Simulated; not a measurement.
**Nudged elastic band of SiCl4F**

The run: nudged elastic band of SiCl4F, multiplicity 2. Method and program: UKS PBE-D4/def2-SVP.

It belongs to a series of runs on one base structure; here: band between the two ends. Figures and captions count atoms from 1; the log counts them from 0 in places.

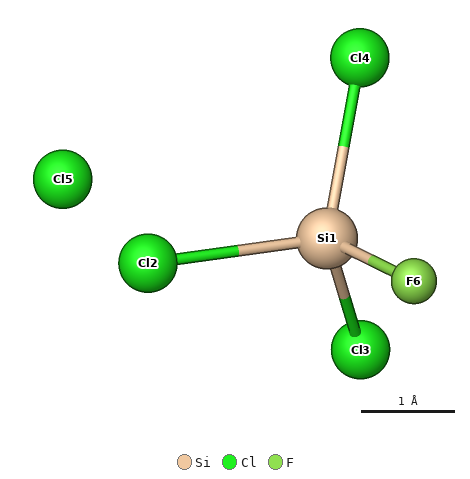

Figure 1. The starting structure (ball-and-stick view, seen at a tilt; atoms are numbered from 1 in the order of the input).

Input
```yaml
crystal:
  periodic: [false, false, false]
  atoms:
    - { symbol: Si, position_ang: [0.279264, 0.411714, 1.097343] }
    - { symbol: Cl, position_ang: [-1.105591, -1.03505, 1.664368] }
    - { symbol: Cl, position_ang: [1.961688, -0.452235, 0.35933] }
    - { symbol: Cl, position_ang: [-0.55639, 1.740846, -0.189806] }
    - { symbol: Cl, position_ang: [-1.225578, -1.844501, -0.97178] }
    - { symbol: F, position_ang: [0.648806, 1.179225, 2.472645] }
magnetization:
  spin_polarized: true
  initial_magnetization: 1
basis:
  gaussian: { orbitals: def2-SVP }
hamiltonian:
  xc: pbe
  dispersion: d4
neb:
  order_check: false
  images: 4
  f_tol: 0.03
  max_iterations: 60
  climbing: false
  final_atoms:
    - { symbol: Si, position_ang: [-0.13754492, -0.01449627, 0.20873876] }
    - { symbol: Cl, position_ang: [-1.02958645, 0.02751697, 2.09880745] }
    - { symbol: Cl, position_ang: [1.89057897, 0.00318608, 0.3452318] }
    - { symbol: Cl, position_ang: [-0.80696191, 1.63454643, -0.80192294] }
    - { symbol: Cl, position_ang: [-0.78346407, -1.72216742, -0.71621839] }
    - { symbol: F, position_ang: [0.86917737, 0.07141321, 3.29746332] }
  initial_path:
    images:
      - { positions_ang: [[0.279264, 0.411714, 1.097343], [-1.105591, -1.03505, 1.664368], [1.961688, -0.452235, 0.35933], [-0.55639, 1.740846, -0.189806], [-1.225578, -1.844501, -0.97178], [0.648806, 1.179225, 2.472645]] }
      - { positions_ang: [[0.20404908, 0.21582673, 0.66231425], [-0.74442244, -0.55161519, 1.94186962], [2.03019101, -0.47961919, 0.05313859], [-0.51672946, 1.73631266, -0.5024192], [-1.19019516, -1.77395231, -0.86006456], [0.21930596, 0.85304631, 3.1372613]] }
      - { positions_ang: [[0.12883417, 0.01993947, 0.2272855], [-0.38325387, -0.06818038, 2.21937123], [2.09869401, -0.50700339, -0.25305282], [-0.47706891, 1.73177931, -0.8150324], [-1.15481231, -1.70340362, -0.74834912], [-0.21019408, 0.52686761, 3.8018776]] }
      - { positions_ang: [[0.04547238, -0.06530259, 0.04956466], [-0.36805296, 0.14433301, 2.30625912], [2.08447221, -0.41591917, -0.25587246], [-0.5271833, 1.7105194, -0.93745579], [-1.06638953, -1.6789369, -0.6972368], [-0.16611981, 0.30530525, 3.96684127]] }
      - { positions_ang: [[-0.04603627, -0.03989943, 0.12915171], [-0.69881971, 0.08592499, 2.20253329], [1.98752559, -0.20636654, 0.04467967], [-0.6670726, 1.67253291, -0.86968937], [-0.9249268, -1.70055216, -0.70672759], [0.35152878, 0.18835923, 3.63215229]] }
      - { positions_ang: [[-0.13754492, -0.01449627, 0.20873876], [-1.02958645, 0.02751697, 2.09880745], [1.89057897, 0.00318608, 0.3452318], [-0.80696191, 1.63454643, -0.80192294], [-0.78346407, -1.72216742, -0.71621839], [0.86917737, 0.07141321, 3.29746332]] }
```

Launched with:
```bash
dft run input.yaml --threads 4 --pin off --max-ram 5120MiB --backend cpu --events-out ev --progress --plain --runs-dir out
```

Log
```
Engine: dft, x86_64-unknown-linux-gnu
Functional definition: PBE
  parameter kappa = 0.804
  parameter beta = 0.06672455060314922
  exchange = pbe_x(kappa = kappa, mu = beta*pi^2/3)
  correlation = pbe_c(beta = beta)
1124 factors; their error is unknown
mean field evaluation 1: about -60639.5601 eV, gradient 2.4e1 eV
mean field evaluation 2: about -60631.4219 eV, gradient 5.6e1 eV
mean field evaluation 4: about -60641.7890 eV, gradient 3.0e0 eV
mean field evaluation 8: about -60641.8381 eV, gradient 1.1e-1 eV
mean field evaluation 16: about -60641.7521 eV, gradient 1.1e-4 eV
mean field evaluation 32: about -60641.1822 eV, gradient 5.9e0 eV
mean field -60641.75213395 eV, -2228.5432864668 hartree, gradient 2.8e-5 eV, S^2 0.751298; 6 other end points of the search recorded, 0 dependent functions left out
the calculation of the forces begins
reference -60641.75216234 eV, -2228.5432875102 hartree; 46, 45 occupied and 58, 59 virtual orbitals, 1124 factors
1124 factors; their error is unknown
mean field evaluation 64: about -60640.0695 eV, gradient 6.4e-5 eV
mean field -60640.06947481 eV, -2228.4814498839 hartree, gradient 1.8e-5 eV, S^2 0.751157; 4 other end points of the search recorded, 0 dependent functions left out
[... from here on the field's lines of each further geometry are left out, up to the last ...]
NEB iter   1: max|band force component| = 8.355e0 eV/Å  barrier→ = 5.0060 eV  barrier← = 3.3237 eV  Δτ_max = 0.1984 Å  (496 SCF iters)
NEB iter   2: max|band force component| = 4.039e0 eV/Å  barrier→ = 2.9785 eV  barrier← = 1.2961 eV  Δτ_max = 0.2000 Å  (136 SCF iters)
NEB iter   3: max|band force component| = 2.781e0 eV/Å  barrier→ = 2.3658 eV  barrier← = 0.6835 eV  Δτ_max = 0.2000 Å  (139 SCF iters)
NEB iter   4: max|band force component| = 2.952e0 eV/Å  barrier→ = 2.2256 eV  barrier← = 0.5432 eV  Δτ_max = 0.2000 Å  (137 SCF iters)
NEB iter   5: max|band force component| = 2.208e0 eV/Å  barrier→ = 1.9706 eV  barrier← = 0.2883 eV  Δτ_max = 0.2000 Å  (143 SCF iters)
NEB iter   6: max|band force component| = 1.786e0 eV/Å  barrier→ = 1.8763 eV  barrier← = 0.1940 eV  Δτ_max = 0.2000 Å  (149 SCF iters)
NEB iter   7: max|band force component| = 1.260e0 eV/Å  barrier→ = 1.7117 eV  barrier← = 0.0293 eV  Δτ_max = 0.2000 Å  (149 SCF iters)
NEB iter   8: max|band force component| = 3.711e0 eV/Å  barrier→ = 1.6823 eV  barrier← = 0.0000 eV  Δτ_max = 0.1001 Å  (157 SCF iters)
NEB iter   9: max|band force component| = 1.544e0 eV/Å  barrier→ = 1.6823 eV  barrier← = 0.0000 eV  Δτ_max = 0.2000 Å  (140 SCF iters)
NEB iter  10: max|band force component| = 1.147e0 eV/Å  barrier→ = 1.6823 eV  barrier← = 0.0000 eV  Δτ_max = 0.2000 Å  (145 SCF iters)
NEB iter  11: max|band force component| = 1.144e0 eV/Å  barrier→ = 1.6823 eV  barrier← = 0.0000 eV  Δτ_max = 0.2000 Å  (141 SCF iters)
NEB iter  12: max|band force component| = 1.201e0 eV/Å  barrier→ = 1.6823 eV  barrier← = 0.0000 eV  Δτ_max = 0.1003 Å  (142 SCF iters)
NEB iter  13: max|band force component| = 5.297e-1 eV/Å  barrier→ = 1.6823 eV  barrier← = 0.0000 eV  Δτ_max = 0.2000 Å  (133 SCF iters)
NEB iter  14: max|band force component| = 5.992e-1 eV/Å  barrier→ = 1.6823 eV  barrier← = 0.0000 eV  Δτ_max = 0.1010 Å  (148 SCF iters)
NEB iter  15: max|band force component| = 2.208e-1 eV/Å  barrier→ = 1.6823 eV  barrier← = 0.0000 eV  Δτ_max = 0.0378 Å  (141 SCF iters)
NEB iter  16: max|band force component| = 1.509e-1 eV/Å  barrier→ = 1.6823 eV  barrier← = 0.0000 eV  Δτ_max = 0.0273 Å  (127 SCF iters)
NEB iter  17: max|band force component| = 9.456e-2 eV/Å  barrier→ = 1.6823 eV  barrier← = 0.0000 eV  Δτ_max = 0.0040 Å  (113 SCF iters)
NEB iter  18: max|band force component| = 4.098e-2 eV/Å  barrier→ = 1.6823 eV  barrier← = 0.0000 eV  Δτ_max = 0.0029 Å  (106 SCF iters)
the calculation of the forces begins
reference -60640.19752717 eV, -2228.4861557214 hartree; 46, 45 occupied and 58, 59 virtual orbitals, 1124 factors
1124 factors; their error is unknown
mean field evaluation 864: about -60640.1879 eV, gradient 2.4e-1 eV
mean field -60640.10426053 eV, -2228.4827282355 hartree, gradient 1.7e-5 eV, S^2 0.751223; 5 other end points of the search recorded, 0 dependent functions left out
the calculation of the forces begins
reference -60640.10428581 eV, -2228.4827291646 hartree; 46, 45 occupied and 58, 59 virtual orbitals, 1124 factors
NEB iter  19: max|band force component| = 6.109e-3 eV/Å  barrier→ = 1.6823 eV  barrier← = 0.0000 eV  Δτ_max = 0.0000 Å  (543 SCF iters)
```

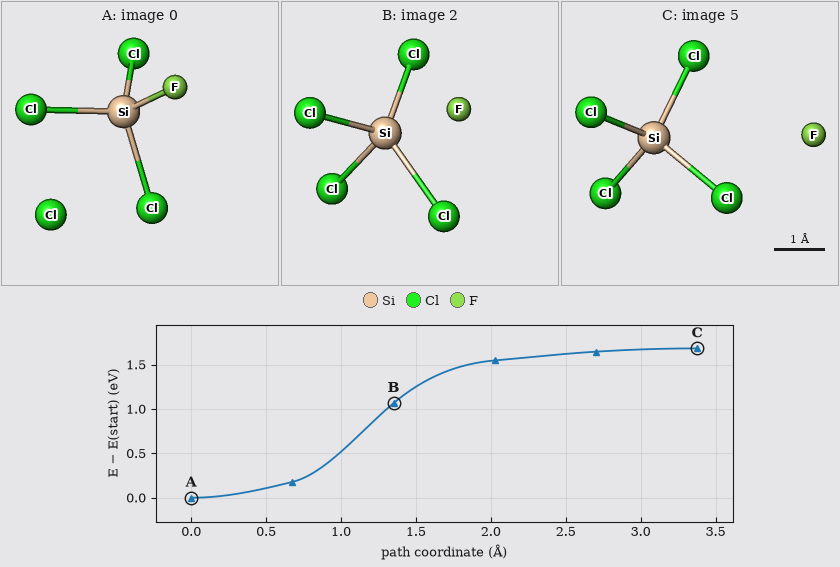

Figure 2. Images of the last band (counted from 0; ball-and-stick, seen at a tilt) above the energy along the path; the line is a cubic interpolation that uses the forces. No image lies above both ends; the end is 1.682 eV above the start. The path is 3.38 Å long. The band converged in 19 iterations.

```
Total energy: -60640.37054064 eV, -2228.4925138491 hartree
Atom 0 at    -0.137545    -0.014496     0.208739 Å, force     0.001492    -0.000196    -0.003039 eV/Å
Atom 1 at    -1.029586     0.027517     2.098807 Å, force    -0.000347    -0.000130     0.000226 eV/Å
Atom 2 at     1.890579     0.003186     0.345232 Å, force    -0.005947     0.000220     0.008870 eV/Å
Atom 3 at    -0.806962     1.634546    -0.801923 Å, force    -0.000986    -0.000952    -0.003066 eV/Å
Atom 4 at    -0.783464    -1.722167    -0.716218 Å, force    -0.001103     0.000928    -0.003030 eV/Å
Atom 5 at     0.869177     0.071413     3.297463 Å, force     0.006892     0.000130     0.000039 eV/Å
Dipole moment:    -0.223085    -0.011893    -0.404615 e Å
this run last wrote the band of iteration 19 to [file]
```

The last band as extended XYZ (Å, eV, eV/Å)
```
6
Properties=species:S:1:pos:R:3:forces:R:3 image=0 energy=-60642.05284
Si    0.2793    0.4117    1.0973   -0.0042  -0.0108  -0.0138
Cl   -1.1056   -1.0351    1.6644   -0.0132  -0.0109   0.0222
Cl    1.9617   -0.4522    0.3593    0.0266  -0.0115  -0.0029
Cl   -0.5564    1.7408   -0.1898   -0.0128   0.0238  -0.0112
Cl   -1.2256   -1.8445   -0.9718    0.0007  -0.0004  -0.0086
F     0.6488    1.1792    2.4726    0.0029   0.0098   0.0143
6
Properties=species:S:1:pos:R:3:forces:R:3 image=1 energy=-60641.87514
Si    0.1933    0.2651    0.9035    0.1327   0.1975   0.2320
Cl   -1.2139   -0.9607    1.9410   -0.0487  -0.2168  -0.2282
Cl    1.9874   -0.4836    0.2633   -0.0261  -0.0843  -0.0245
Cl   -0.6564    1.7014   -0.2770    0.0048  -0.0137   0.0135
Cl   -0.9478   -1.5768   -0.6581   -0.1090  -0.0666   0.0474
F     0.6396    1.0546    2.2593    0.0464   0.1839  -0.0402
6
Properties=species:S:1:pos:R:3:forces:R:3 image=2 energy=-60640.98703
Si    0.0255    0.0183    0.6074    0.3030   0.3845   0.8574
Cl   -1.1547   -0.7747    2.1906   -0.5656  -0.4875   0.0871
Cl    2.0261   -0.3327    0.2836    0.2232  -0.1113  -0.1284
Cl   -0.6725    1.7700   -0.1998    0.0355   0.0643   0.1638
Cl   -0.7879   -1.4159   -0.8056    0.2084   0.2970   0.4764
F     0.5657    0.7351    2.3559   -0.2044  -0.1469  -1.4562
6
Properties=species:S:1:pos:R:3:forces:R:3 image=3 energy=-60640.50640
Si   -0.0647   -0.1050    0.3209    0.0124  -0.0111   0.0260
Cl   -1.0245   -0.6039    2.1245    0.0064  -0.0737   0.0112
Cl    1.9560   -0.3385    0.3826    0.0120  -0.0478  -0.0002
Cl   -0.6129    1.7727   -0.2576    0.0230   0.0075   0.0726
Cl   -0.8398   -1.4782   -0.9993   -0.0086   0.0290  -0.0128
F     0.5882    0.7528    2.8610   -0.0451   0.0960  -0.0969
6
Properties=species:S:1:pos:R:3:forces:R:3 image=4 energy=-60640.40734
Si   -0.1066   -0.0825    0.2342    0.0018  -0.0116   0.0051
Cl   -1.0732   -0.2427    2.0825    0.0008  -0.0502   0.0034
Cl    1.9101   -0.2592    0.4168    0.0014  -0.0309   0.0006
Cl   -0.6095    1.7149   -0.5979    0.0130   0.0089   0.0377
Cl   -0.8528   -1.6212   -0.8951   -0.0094   0.0120  -0.0248
F     0.7342    0.4908    3.1916   -0.0076   0.0717  -0.0220
6
Properties=species:S:1:pos:R:3:forces:R:3 image=5 energy=-60640.37052
Si   -0.1375   -0.0145    0.2087    0.0015  -0.0002  -0.0030
Cl   -1.0296    0.0275    2.0988   -0.0003  -0.0001   0.0002
Cl    1.8906    0.0032    0.3452   -0.0059   0.0002   0.0089
Cl   -0.8070    1.6345   -0.8019   -0.0010  -0.0010  -0.0031
Cl   -0.7835   -1.7222   -0.7162   -0.0011   0.0009  -0.0030
F     0.8692    0.0714    3.2975    0.0069   0.0001   0.0000
```

Results in brief

| quantity | value |
| --- | --- |
| outcome | converged |
| highest image above the start | 1.682 eV |
| highest image above the end | 0.000 eV |
| hardware | 4 threads of Intel Xeon @ 2.90GHz (Ice Lake), 192 GiB of memory available, shared host |
| wall time | 2.1 min (CPU time 7.7 min) |
| peak memory | 0.27 GiB |

Notes

Whether the highest image is a saddle point, and of what order, was not checked.
